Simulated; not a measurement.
## Electronic structure of ClF₃H₂Si₂ in real space

Input file:

```
crystal:
  periodic: [false, false, false]
  atoms:
    - {symbol: Cl, position_ang: [2.205995, -1.048518, 2.542755]}
    - {symbol: F, position_ang: [1.535112, -0.020775, -1.216776]}
    - {symbol: F, position_ang: [-0.438791, 0.193366, 2.016461]}
    - {symbol: F, position_ang: [-0.416285, -2.387863, 2.134444]}
    - {symbol: Si, position_ang: [0.636384, -1.283582, -0.725251]}
    - {symbol: Si, position_ang: [0.403229, -1.110822, 1.589110]}
    - {symbol: H, position_ang: [-0.690984, -1.229601, -1.396116]}
    - {symbol: H, position_ang: [1.348960, -2.547255, -1.056972]}
basis:
  gaussian:
    orbitals: def2-SVPD
hamiltonian:
  xc: pbe0
output:
  forces: true
  orbitals: {seedname: orbitals}
```

Run with:

```sh
dft run input.yaml --threads 2 --pin off --max-ram 4350MiB --events-out events.jsonl --progress --plain --runs-dir runs
```

Geometry: PBE0-D3(BJ)/def2-SVP.

Theory: isolated molecule in a Gaussian basis; Kohn-Sham density functional theory, functional PBE0.

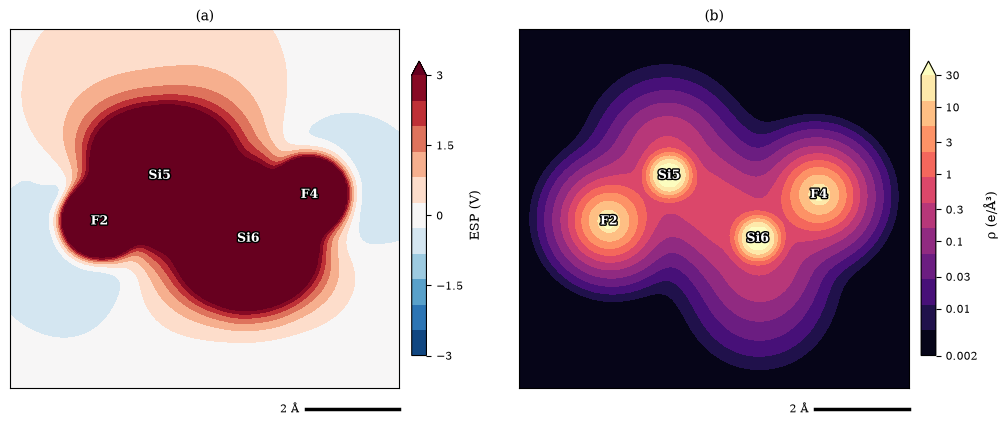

Figure 1. (a) electrostatic potential; (b) total electron density on the plane of atoms F2, Si5 and Si6.

What do the fields say about this system?

Answer.
- The section cuts through F and Si sites.
- Si–F (1.63 Å): the density is about 1 e/Å³ at the midpoint.
- Si–Si (2.33 Å): ρ is about 0.7 e/Å³ halfway.
- In this plane, outside the dense part of the molecule, the potential is most negative (−0.7 V) near F2.

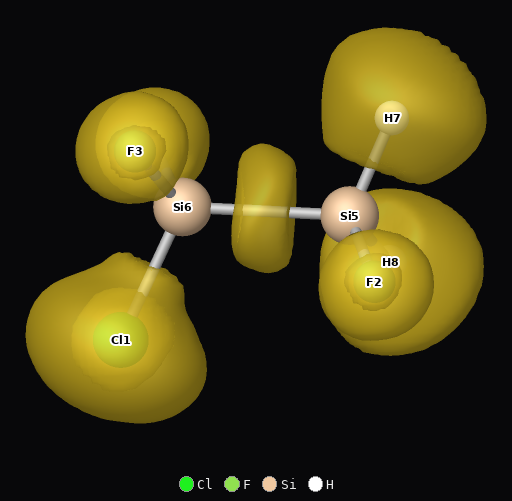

Figure 2. Isosurface of the electron localisation function at 0.75 (yellow), seen across its widest extent. Only the valence region is drawn (cores and ρ < 0.01 e/Å³ removed).

Identify the bonds, lone pairs and shells in this picture.

Answer. The surface consists of one region between bonded Si–Si atoms (shared pairs), two regions around hydrogen nuclei, one region on Cl in which the atom's valence shell and bonds are merged and three regions wrapped around F (its lone pairs, merged into a ring or cap). Profiles from the grid: Si–F (1.61 Å): the ELF peaks at about 0.85 in the valence shell of F, 0.6 Å from its nucleus, and is about 0.45 at the midpoint. Si–Cl (2.04 Å): the ELF peaks at about 0.90 between the atoms; a shared but strongly polarised pair.

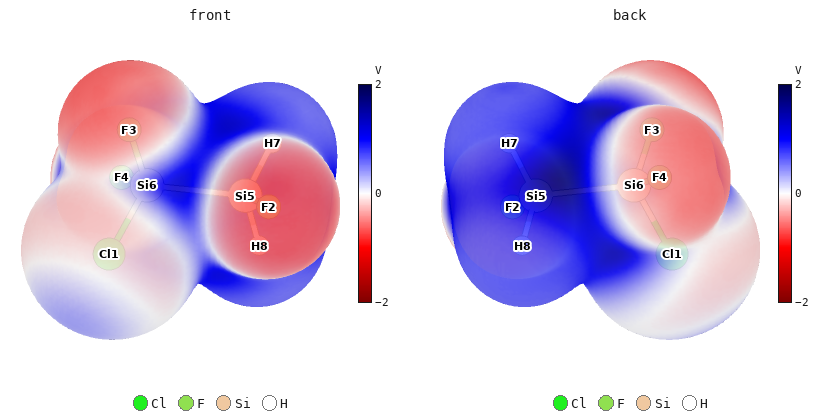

Figure 3. The molecular electrostatic potential painted on the density surface at 0.001 e/bohr³, seen from the front and from behind; red is negative and blue positive.

Where is the surface potential most negative and most positive?

Answer. The most negative region (about −0.7 V) lies over F2, the most positive (about +1.6 V) over Si5. Cl1 shows a σ-hole: about +0.4 V at the tip opposite its bond, against about −0.1 V on its flanks.

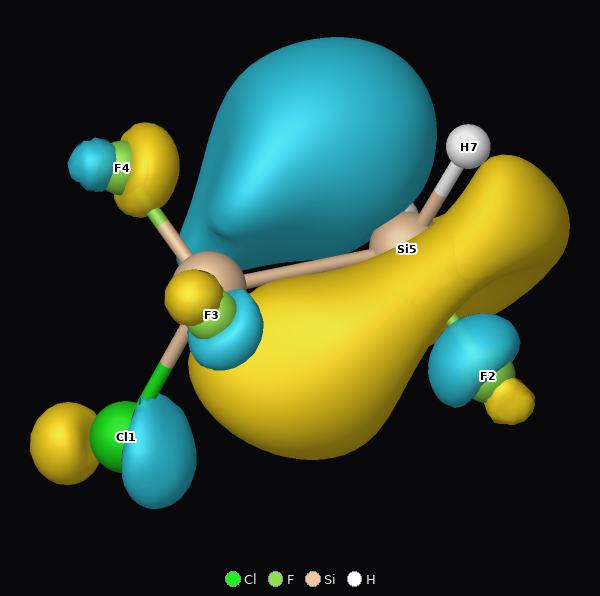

Figure 4. The LUMO at ±0.1 Å⁻³ᐟ² (yellow and cyan are the two phases), seen at a tilt.

What is the character of this orbital?

Answer. It lies mainly on Si5 (about 45 %), Si6 (about 25 %) and F2 (about 10 %). Its energy is −1.46 eV.

The run behind this (8 atoms in its input) took 3.9 s on 2 threads of Intel Xeon Platinum 8581C (Emerald Rapids). The host was shared, and the program was a development build.
